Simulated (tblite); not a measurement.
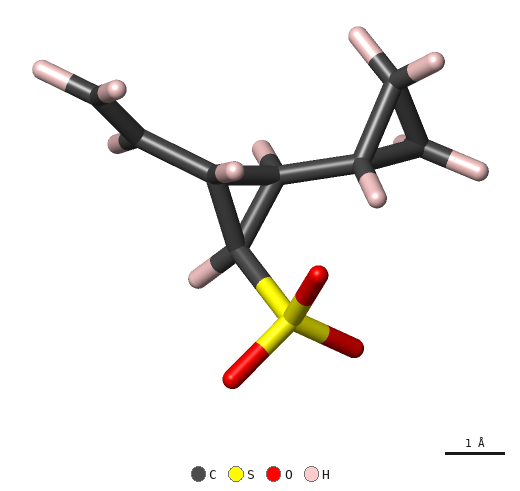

Starting structure of C8H11O3S (charge −1). A stick model, seen at a tilt.

Theory: GFN2-xTB geometry optimisation, gas phase in tblite.

```xyz
23

C    -2.2085    2.5768   -0.8265
C    -1.7110    1.3868   -1.0878
C    -0.9911    0.5502   -0.0997
C     0.1880   -0.2716   -0.5611
C     1.3798   -0.3712    0.3424
C     2.6554   -0.9351   -0.2050
C     2.5556    0.5371    0.0779
C    -1.0713   -0.9373   -0.1528
S    -1.1266   -1.7849    1.4646
O    -0.2248   -2.9138    1.3284
O    -2.5347   -2.1691    1.6019
O    -0.6935   -0.7930    2.4456
H    -2.1520    3.0231    0.1642
H    -2.7248    3.1582   -1.5799
H    -1.7993    0.9672   -2.0709
H    -0.9445    0.9500    0.9164
H     0.4282   -0.2318   -1.6118
H     1.1127   -0.5968    1.3586
H     3.2624   -1.5442    0.4556
H     2.6892   -1.2483   -1.2302
H     2.4991    1.2184   -0.7553
H     3.0915    0.9394    0.9287
H    -1.6943   -1.4292   -0.8731
```

Predict the outcome.

Answer. After 31 geometry steps the energy has fallen by 3.03 kJ/mol. The atom that moves furthest after the best rigid fit is O10 (0.048 Å). By element the largest moves are O 0.048 Å, H 0.031 Å, C 0.021 Å, S 0.012 Å. Near-neighbour distances that change, for instance: C2–C3 1.481 → 1.461 Å, C2–H15 1.073 → 1.085 Å, C4–H17 1.079 → 1.090 Å, C1–H13 1.088 → 1.077 Å. Cost: 0.36 s on 2 threads of AMD EPYC 7B13, with other jobs on the host.

The structure at the end:

```xyz
23

C    -2.2285    2.5810   -0.8207
C    -1.7059    1.3895   -1.0768
C    -0.9923    0.5643   -0.1049
C     0.1907   -0.2754   -0.5555
C     1.3803   -0.3731    0.3354
C     2.6603   -0.9415   -0.1979
C     2.5589    0.5262    0.0897
C    -1.0783   -0.9315   -0.1567
S    -1.1259   -1.7734    1.4632
O    -0.1876   -2.8829    1.3303
O    -2.5179   -2.1911    1.5927
O    -0.7138   -0.7718    2.4463
H    -2.1569    3.0242    0.1585
H    -2.7534    3.1526   -1.5693
H    -1.7985    0.9662   -2.0718
H    -0.9277    0.9613    0.9009
H     0.4288   -0.2360   -1.6182
H     1.1103   -0.6011    1.3571
H     3.2565   -1.5586    0.4560
H     2.6866   -1.2550   -1.2323
H     2.5117    1.2052   -0.7509
H     3.0934    0.9254    0.9388
H    -1.7053   -1.4236   -0.8840
```
